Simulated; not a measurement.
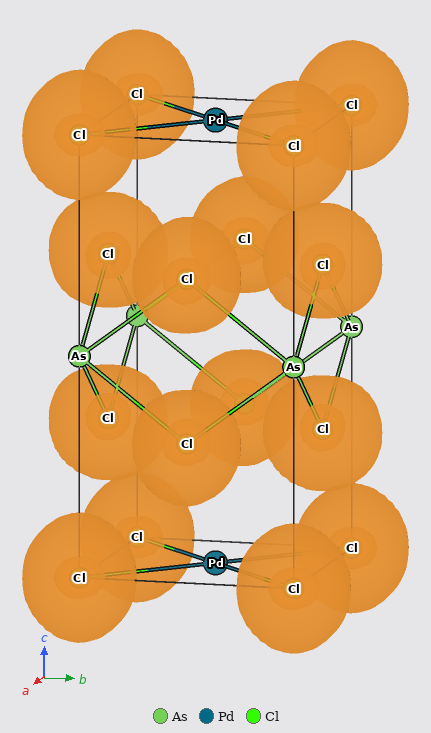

Figure 1: AsPdCl5. Isosurface of the electron localisation function at 0.75 (orange), seen slightly off an axis. Core shells and regions of very low density are left out. Sticks mark near contacts.

Space group P4/mmm; a cell that goes back to a database of computed crystals (as listed there, or changed since), not necessarily the ambient phase; started from the SiSnPd5-123 prototype, which need not be the ambient phase.

All numbers below come from DFT, r2SCAN+rVV10, plane waves, PAW.

In a PAW calculation such maps are meaningful between the atoms, not at the nuclei.

Input

```
crystal:
  lattice:
    - [4.1776892657, 0.0, 0.0]
    - [0.0, 4.1776892657, 0.0]
    - [0.0, 0.0, 8.217404117]
  atoms:
    - { symbol: As, position: [0.0, 0.0, 0.5] }
    - { symbol: Pd, position: [0.5, 0.5, 0.0] }
    - { symbol: Cl, position: [0.0, 0.0, 0.0] }
    - { symbol: Cl, position: [0.5, 0.0, 0.6912666793] }
    - { symbol: Cl, position: [0.0, 0.5, 0.6912666793] }
    - { symbol: Cl, position: [0.5, 0.0, 0.3087333207] }
    - { symbol: Cl, position: [0.0, 0.5, 0.3087333207] }
kpoints:
  mp_grid: { grid: [6, 6, 4] }
hamiltonian:
  xc: r2scan
  dispersion: rvv10
scf:
  occupations: { method: fermi_dirac, width: 0.03 }
relax:
  f_tol: 0.01
  cell: {}
  max_steps: 120
output:
  write_density: true
  write_potential: true
  elf: true
  volumetric_format: npy
```

Command:

```sh
dft run input.yaml --threads 4 --pin off --max-ram 4608MiB --backend cpu --events-out ev --progress --plain --runs-dir out
```

Below, planes, directions and counts refer to the conventional cell (a = 4.18 Å, b = 4.18 Å, c = 8.50 Å, α = 90.00°, β = 90.00°, γ = 90.00°).

The fields are those of the run's last geometry, not of the input's.

Describe the localisation domains.

The ELF exceeds this value in five regions wrapped around Cl (the valence shell of each), counted in one cell of 7 atoms. Any copies at cell faces, edges or corners count once. Along the contacts the grid gives the following. As–Cl (2.62 Å): the ELF peaks at about 0.85 in the valence shell of Cl, 0.8 Å from its nucleus, and drops to about 0.40 between the two atoms. Pd–Cl (2.96 Å): the ELF peaks at about 0.85 in the valence shell of Cl, 0.8 Å from its nucleus, and drops to about 0.10 between the two atoms.

The r2SCAN+rVV10 relaxation behind this (7 atoms in its input) took 54 s of wall time on 4 threads of Arm Neoverse V2, with a peak memory of 1 GiB. The host was shared with other jobs. The program was a development build.
